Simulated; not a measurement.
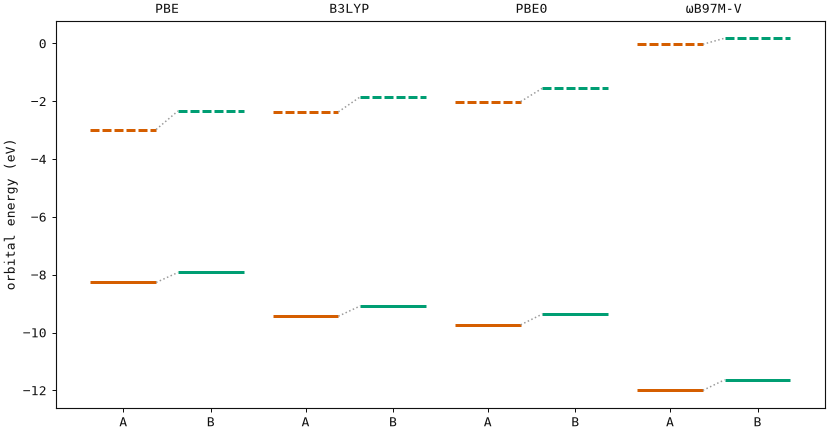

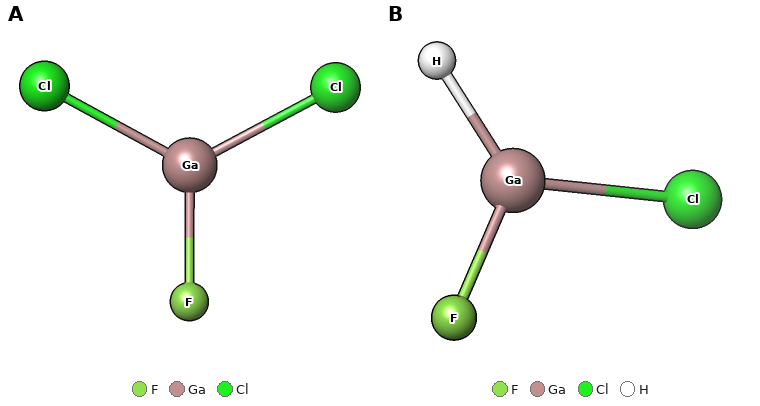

One change: A, GaCl₂F (SMILES [F][Ga]([Cl])[Cl]), becomes B, GaHClF (SMILES [F][GaH][Cl]). Cl on Ga is replaced by H. HOMO (solid) and LUMO (dashed) computed in def2-TZVPP at PBE0-D4/def2-TZVP geometries, both minima by their frequencies, gas phase. Empty levels above zero depend strongly on the basis.

**What does the change do to HOMO and LUMO?**

PBE: the HOMO rises by 0.35 eV, the LUMO rises by 0.64 eV, and the separation goes from 5.29 to 5.59 eV. B3LYP: the HOMO rises by 0.36 eV, the LUMO rises by 0.52 eV, and the separation goes from 7.07 to 7.23 eV. PBE0: the HOMO rises by 0.38 eV, the LUMO rises by 0.47 eV, and the separation goes from 7.72 to 7.81 eV. ωB97M-V: the HOMO rises by 0.37 eV, the LUMO rises by 0.21 eV, and the separation goes from 11.97 to 11.81 eV.

**Do the functionals agree on the effect?**

They agree on the direction for both levels; the HOMO shift lies between 0.35 and 0.38 eV and the LUMO shift between 0.21 and 0.64 eV, while the separations themselves differ by up to 6.7 eV between functionals.
